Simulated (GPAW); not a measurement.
**BH3 (charge −1): property calculation**

System: BH3, charge −1, multiplicity 2, SMILES [BH3-].
Method: PBE/dzp, UKS, scalar-relativistic datasets (GPAW 26.7.0).

The geometry comes from this level: GFN2-xTB.

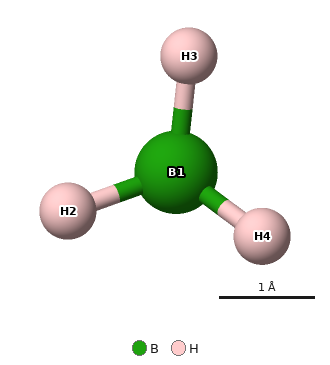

*The structure as given in the input (ball-and-stick view, seen on its broad side; atoms are numbered from 1 in the order of the input).*

Bond lengths as drawn: B–H 1.25 Å.

**Input file (mol.py)**
```python
import numpy as np
from ase import Atoms
from ase.units import Bohr
from gpaw import GPAW

# Atomic positions
positions_bohr = np.array(
              [[  0.284272,  -0.070543,  -0.441818],
               [  1.733030,   0.855214,   1.187674],
               [ -0.527668,  -2.194123,   0.223725],
               [ -1.489614,   1.409471,  -0.969581]])
mol = Atoms('BHHH', positions=positions_bohr * Bohr)
mol.center(vacuum=5.5)
mol.set_initial_magnetic_moments([1.0, 0.0, 0.0, 0.0])

# Ground state
calculator = GPAW(mode='lcao',
                  basis='dzp',
                  h=0.18,
                  xc='PBE',
                  charge=-1,
                  occupations={'name': 'fermi-dirac', 'width': 0.0, 'fixmagmom': True},
                  maxiter=150,
                  symmetry='off',
                  txt='-')
mol.calc = calculator

energy = mol.get_potential_energy()
print(f'Energy = {energy:.5f} eV')
forces = mol.get_forces()
print('Forces (eV/Ang)')
for symbol, f in zip(mol.symbols, forces):
    print(f'{symbol:2} {f[0]:9.4f} {f[1]:9.4f} {f[2]:9.4f}')
print('Moments:', mol.get_magnetic_moments().round(3))
```

Command:
```bash
OMP_NUM_THREADS=1 python mol.py
```

**What the program printed**
```
__  _  _
 | _ |_)|_||  |
 |__||  | ||/\| - 26.7.0

units:  Angstrom and eV
cores:  1
OpenMP: False

Versions:
  Python: 3.12.14
  ASE:    3.29.0
  Numpy:  2.5.5
  Scipy:  1.18.1
  Libxc:  7.0.0

        _gpaw.cpython-312-x86_64-linux-gnu.so

Input parameters:
  mode=LCAO(),
  basis={'default': 'dzp'},
  charge=-1,
  h=0.18,
  maxiter=150,
  occupations=Occupations(name='fermi-dirac', width=0.0, fixmagmom=True),
  symmetry=Symmetry(point_group=False, time_reversal=False),
  xc=XC(name='PBE')
         .------------------------------.
        /|                              |
       / |                              |
      /  |                              |
     /   |                              |
    /    |                              |
   /     |                              |
  /      |                              |
 *       |                              |
 |       |                              |
 |       |             H                |
 |       |                              |
 |       |         H B                  |
 |       |                              |
 |       |                              |
 |       .------------------------------.
 |      /                              /
 |     /                              /
 |    /                              /
 |   /                              /
 |  /                              /
 | /                              /
 |/                              /
 *------------------------------*

Atoms  # Å, Bohr magnetons
|   | symbol |        x |        y |        z |    initial magnetic moments |
|---|--------|----------|----------|----------|-----------------------------|
| 0 |      B | 6.438700 | 6.623750 | 5.779280 | ( 0.0000,  0.0000,  1.0000) |
| 1 |      H | 7.205350 | 7.113640 | 6.641570 | ( 0.0000,  0.0000,  0.0000) |
| 2 |      H | 6.009040 | 5.500000 | 6.131470 | ( 0.0000,  0.0000,  0.0000) |
| 3 |      H | 5.500000 | 7.406940 | 5.500000 | ( 0.0000,  0.0000,  0.0000) |

Unit cell  # Å
| periodic |         x |         y |         z |   lengths |    angles |
|----------|-----------|-----------|-----------|-----------|-----------|
|       no | 12.705350 |  0.000000 |  0.000000 | 12.705350 | 90.000000 |
|       no |  0.000000 | 12.906940 |  0.000000 | 12.906940 | 90.000000 |
|       no |  0.000000 |  0.000000 | 12.141570 | 12.141570 | 90.000000 |

Number of symmetries: 1
Symmetry operations  # r_c * U_cc + t_c -> r_c
|   | kind |            matrix            |
|---|------|------------------------------|
| 0 |  E   |  1, 0, 0,  0, 1, 0,  0, 0, 1 |

BZ-sampling:
  Number of BZ points: 1
  Number of IBZ points: 1

  Monkhorst-Pack size: [1, 1, 1]
  Monkhorst-Pack shift: [0, 0, 0]

K-points  # in reciprocal-cell coordinates
|   |                                coordinates |     weight |
|---|--------------------------------------------|------------|
| 0 | (  0.00000000,   0.00000000,   0.00000000) | 1.00000000 |

basis functions: 28
Spin-components: 2 (collinear spins)
Bands:           7
Projectors:      14
Spin-degeneracy: 1
Datatype:        <class 'float'>

  Storage: CPU
  Wave functions: 3_136 bytes (3_136 per core)

Parallelization:
  kpt:    1
  domain: 1
  band:   1

Density:
  Valence electrons: 6.0
  Components: 2
  Grid points: [72 72 68]
  Charge: -1.0  # |e|

Potential:
  Grid points: [72 72 68]

species:
  B:
    name:    Boron
    Z:       5.0
    valence: 3
    core:    2
    charge:  0.0  # [|e|]
    file:    B.PBE.gz
    compensation charges:
      type: gauss
      rc: 0.20  # [Å]
      lmax: 2
    cutoffs:
      filter: 1.14  # [Å]
      core: 1.38  # [Å]
    projectors
    | kind |    occ | energy [eV] | rcut [Å] |
    |------|--------|-------------|----------|
    |   2s |  2.000 |      -9.443 |    0.635 |
    |   2p |  1.000 |      -3.606 |    0.635 |
    |    s |        |      17.768 |    0.635 |
    |    p |        |      23.605 |    0.635 |
    |    d |        |       0.000 |    0.635 |

    LCAO basis set for B:
      Name: dzp
      File: B.dzp.basis.gz
      Number of radial functions: 5
      Number of spherical harmonics: 13
        l=0, rc=6.6719 Bohr: 2s-sz confined orbital
        l=1, rc=8.2188 Bohr: 2p-sz confined orbital
        l=0, rc=3.7500 Bohr: 2s-dz split-valence wave
        l=1, rc=4.6094 Bohr: 2p-dz split-valence wave
        l=2, rc=8.2188 Bohr: d-type Gaussian polarization
      Number of RI-basis functions 0

  H:
    name:    Hydrogen
    Z:       1.0
    valence: 1
    core:    0
    charge:  0.0  # [|e|]
    file:    H.PBE.gz
    compensation charges:
      type: gauss
      rc: 0.15  # [Å]
      lmax: 2
    cutoffs:
      filter: 0.85  # [Å]
      core: 0.53  # [Å]
    projectors
    | kind |    occ | energy [eV] | rcut [Å] |
    |------|--------|-------------|----------|
    |   1s |  1.000 |      -6.494 |    0.476 |
    |    s |        |      20.717 |    0.476 |
    |    p |        |       0.000 |    0.476 |

    LCAO basis set for H:
      Name: dzp
      File: H.dzp.basis.gz
      Number of radial functions: 3
      Number of spherical harmonics: 5
        l=0, rc=6.4219 Bohr: 1s-sz confined orbital
        l=0, rc=3.6094 Bohr: 1s-dz split-valence wave
        l=1, rc=6.4219 Bohr: p-type Gaussian polarization
      Number of RI-basis functions 0

Reference energy: -706.960054  # eV

eigensolver:
  <gpaw.new.lcao.eigensolver.LCAOEigensolver object at 0x749efc3c3290>
density mixing:
  MSR1-Mixer
  Pratt-step length: 0.05
  Maximum mixing coefficient: 0.75
  Old densities: 10
  SVD Regularization: 0.005
  Good broyden scale: 1.0
  Trust region scale: 1.0
  Backstep threshold: 4.0
  History deletion threshold: 6.0
  Fourier metric: weight=20.0, sigma=0.015

occupation numbers:
  Fixed magnetic moment: 1.000
  # Zero width

FastPoissonSolver using
    Stencil: 6*3+1=19 point O(h^6) finite-difference Laplacian
    FFT axes: []
    FST axes: [np.int64(2), np.int64(0), np.int64(1)]

xc functional:
  name: PBE with 2 nearest neighbor stencil
interpolation: tri-quintic # 5. degree polynomial

         .------------------------------.
        /|                              |
       / |                              |
      /  |                              |
     /   |                              |
    /    |                              |
   /     |                              |
  /      |                              |
 *       |                              |
 |       |                              |
 |       |             H                |
 |       |                              |
 |       |         H B                  |
 |       |                              |
 |       |                              |
 |       .------------------------------.
 |      /                              /
 |     /                              /
 |    /                              /
 |   /                              /
 |  /                              /
 | /                              /
 |/                              /
 *------------------------------*

Atoms  # Å, Bohr magnetons
|   | symbol |        x |        y |        z |    initial magnetic moments |
|---|--------|----------|----------|----------|-----------------------------|
| 0 |      B | 6.438700 | 6.623750 | 5.779280 | ( 0.0000,  0.0000,  1.0000) |
| 1 |      H | 7.205350 | 7.113640 | 6.641570 | ( 0.0000,  0.0000,  0.0000) |
| 2 |      H | 6.009040 | 5.500000 | 6.131470 | ( 0.0000,  0.0000,  0.0000) |
| 3 |      H | 5.500000 | 7.406940 | 5.500000 | ( 0.0000,  0.0000,  0.0000) |

Unit cell  # Å
| periodic |         x |         y |         z |   lengths |    angles |
|----------|-----------|-----------|-----------|-----------|-----------|
|       no | 12.705350 |  0.000000 |  0.000000 | 12.705350 | 90.000000 |
|       no |  0.000000 | 12.906940 |  0.000000 | 12.906940 | 90.000000 |
|       no |  0.000000 |  0.000000 | 12.141570 | 12.141570 | 90.000000 |

Number of symmetries: 1
Symmetry operations  # r_c * U_cc + t_c -> r_c
|   | kind |            matrix            |
|---|------|------------------------------|
| 0 |  E   |  1, 0, 0,  0, 1, 0,  0, 0, 1 |

BZ-sampling:
  Number of BZ points: 1
  Number of IBZ points: 1

  Monkhorst-Pack size: [1, 1, 1]
  Monkhorst-Pack shift: [0, 0, 0]

K-points  # in reciprocal-cell coordinates
|   |                                coordinates |     weight |
|---|--------------------------------------------|------------|
| 0 | (  0.00000000,   0.00000000,   0.00000000) | 1.00000000 |

basis functions: 28
Spin-components: 2 (collinear spins)
Bands:           7
Projectors:      14
Spin-degeneracy: 1
Datatype:        <class 'float'>

  Storage: CPU
  Wave functions: 3_136 bytes (3_136 per core)

Parallelization:
  kpt:    1
  domain: 1
  band:   1

Density:
  Valence electrons: 6.0
  Components: 2
  Grid points: [72 72 68]
  Charge: -1.0  # |e|

Potential:
  Grid points: [72 72 68]

species:
  B:
    name:    Boron
    Z:       5.0
    valence: 3
    core:    2
    charge:  0.0  # [|e|]
    file:    B.PBE.gz
    compensation charges:
      type: gauss
      rc: 0.20  # [Å]
      lmax: 2
    cutoffs:
      filter: 1.14  # [Å]
      core: 1.38  # [Å]
    projectors
    | kind |    occ | energy [eV] | rcut [Å] |
    |------|--------|-------------|----------|
    |   2s |  2.000 |      -9.443 |    0.635 |
    |   2p |  1.000 |      -3.606 |    0.635 |
    |    s |        |      17.768 |    0.635 |
    |    p |        |      23.605 |    0.635 |
    |    d |        |       0.000 |    0.635 |

    LCAO basis set for B:
      Name: dzp
      File: B.dzp.basis.gz
      Number of radial functions: 5
      Number of spherical harmonics: 13
        l=0, rc=6.6719 Bohr: 2s-sz confined orbital
        l=1, rc=8.2188 Bohr: 2p-sz confined orbital
        l=0, rc=3.7500 Bohr: 2s-dz split-valence wave
        l=1, rc=4.6094 Bohr: 2p-dz split-valence wave
        l=2, rc=8.2188 Bohr: d-type Gaussian polarization
      Number of RI-basis functions 0

  H:
    name:    Hydrogen
    Z:       1.0
    valence: 1
    core:    0
    charge:  0.0  # [|e|]
    file:    H.PBE.gz
    compensation charges:
      type: gauss
      rc: 0.15  # [Å]
      lmax: 2
    cutoffs:
      filter: 0.85  # [Å]
      core: 0.53  # [Å]
    projectors
    | kind |    occ | energy [eV] | rcut [Å] |
    |------|--------|-------------|----------|
    |   1s |  1.000 |      -6.494 |    0.476 |
    |    s |        |      20.717 |    0.476 |
    |    p |        |       0.000 |    0.476 |

    LCAO basis set for H:
      Name: dzp
      File: H.dzp.basis.gz
      Number of radial functions: 3
      Number of spherical harmonics: 5
        l=0, rc=6.4219 Bohr: 1s-sz confined orbital
        l=0, rc=3.6094 Bohr: 1s-dz split-valence wave
        l=1, rc=6.4219 Bohr: p-type Gaussian polarization
      Number of RI-basis functions 0

Reference energy: -706.960054  # eV

eigensolver:
  <gpaw.new.lcao.eigensolver.LCAOEigensolver object at 0x749efc238590>
density mixing:
  MSR1-Mixer
  Pratt-step length: 0.05
  Maximum mixing coefficient: 0.75
  Old densities: 10
  SVD Regularization: 0.005
  Good broyden scale: 1.0
  Trust region scale: 1.0
  Backstep threshold: 4.0
  History deletion threshold: 6.0
  Fourier metric: weight=20.0, sigma=0.015

occupation numbers:
  Fixed magnetic moment: 1.000
  # Zero width

FastPoissonSolver using
    Stencil: 6*3+1=19 point O(h^6) finite-difference Laplacian
    FFT axes: []
    FST axes: [np.int64(2), np.int64(0), np.int64(1)]

xc functional:
  name: PBE with 2 nearest neighbor stencil
interpolation: tri-quintic # 5. degree polynomial

Initialization done in: 7.403 s

convergence criteria:
- Maximum [total energy] change in last 3 cyles: 0.0005 eV / valence electron
- Maximum integral of absolute [dens]ity change: 0.0001 electrons / valence electron
- Maximum integral of absolute [eigenst]ate change: 4e-08 eV^2 / valence electron
maximum number of iterations: 150

SCF iterations
|iter     |     time |      energy | eigst |  dens |  magmom |
|---------|----------|-------------|-------|-------|---------|
|iter:   1| 00:00:08 |  -14.589759 |      c|       |  +0.9994|
|iter:   2| 00:00:09 |  -14.608956 |      c| -0.56 |  +0.9994|
|iter:   3| 00:00:10 |  -14.805529 |      c| -0.59 |  +0.9998|
|iter:   4| 00:00:12 |  -14.834122 |      c| -1.13 |  +1.0000|
|iter:   5| 00:00:13 |  -14.835380 |      c| -1.90 |  +1.0000|
|iter:   6| 00:00:14 |  -14.835566c|      c| -2.33 |  +1.0000|
|iter:   7| 00:00:15 |  -14.835585c|      c| -2.79 |  +1.0000|
|iter:   8| 00:00:16 |  -14.835585c|      c| -3.49 |  +1.0000|
|iter:   9| 00:00:18 |  -14.835585c|      c| -4.12c|  +1.0000|

Converged in 9 steps
SCF loop duration: 9.937 s (1.104 s/step)
Energy contributions relative to reference atoms: (reference = -706.960054)

Energy contributions:
  Kinetic:          13.357541
  Coulomb:          -9.185753
  Zero:              0.004220
  External:          0.000000
  Xc:              -19.011593
  Entropy:           0.000000
  Spinorbit:         0.000000
  ----------------------------
  Free energy:     -14.835585
  Extrapolated:    -14.835585

dipole moment: (-6.416539, -6.630991, -5.811505)  # |e|*Ang

Total magnetic moment: (0.000000, 0.000000, 1.000000)

Local magnetic moments
|        x |        y |         z |
|----------|----------|-----------|
| 0.000000 | 0.000000 |  0.145509 |  # B    0
| 0.000000 | 0.000000 | -0.003279 |  # H    1
| 0.000000 | 0.000000 | -0.003308 |  # H    2
| 0.000000 | 0.000000 | -0.003272 |  # H    3

Fermi levels: 7.318, 4.409
Eigenvalues  # (at kpt = [0.000, 0.000, 0.000])
| band index |      eig [eV] | occ [0-1] |      eig [eV] | occ [0-1] |
|------------|---------------|-----------|---------------|-----------|
|          0 |        -4.594 |     1.000 |        -4.093 |     1.000 |
|          1 |        -0.292 |     1.000 |        -0.101 |     1.000 |
|          2 |        -0.287 |     1.000 |        -0.096 |     1.000 |
|          3 |         3.404 |     1.000 |         5.414 |     0.000 |
|          4 |         9.222 |     0.000 |         9.492 |     0.000 |
|          5 |        10.091 |     0.000 |        10.440 |     0.000 |
|          6 |        10.095 |     0.000 |        10.445 |     0.000 |

Gap: 3.807 eV
Transition (v -> c):
  (s=1, k=0, n=3, [0.00, 0.00, 0.00]) -> (s=0, k=0, n=4, [0.00, 0.00, 0.00])
No difference between direct/indirect transitions
vacuum-level: 0.000  # V
Energy = -14.83558 eV

Forces  # eV/Ang
|        x |        y |        z |
|----------|----------|----------|
| -0.34989 |  0.09228 |  0.52178 |  # B    0
|  0.20699 |  0.01548 | -0.12665 |  # H    1
|  0.09348 | -0.14026 | -0.18091 |  # H    2
|  0.05147 |  0.04227 | -0.24041 |  # H    3

Force computation time: 0.184  # s
Forces (eV/Ang)
B    -0.3499    0.0923    0.5218
H     0.2070    0.0155   -0.1266
H     0.0935   -0.1403   -0.1809
H     0.0515    0.0423   -0.2404
Moments: [ 0.146 -0.003 -0.003 -0.003]
```

**Summary**

```json
{"quantity": "outcome", "value": "converged"}
{"quantity": "energy relative to the program's reference atoms", "value": "−14.8356 eV"}
{"quantity": "basis functions", "value": "28"}
{"quantity": "largest force", "value": "0.635 eV/Å"}
{"quantity": "hardware", "value": "1 thread of Intel Xeon (Granite Rapids), 32 GiB of memory available, shared host"}
{"quantity": "wall time", "value": "18 s"}
{"quantity": "peak memory", "value": "1.2 GiB"}
```

Further notes kept with the run: highest occupied level above vacuum.
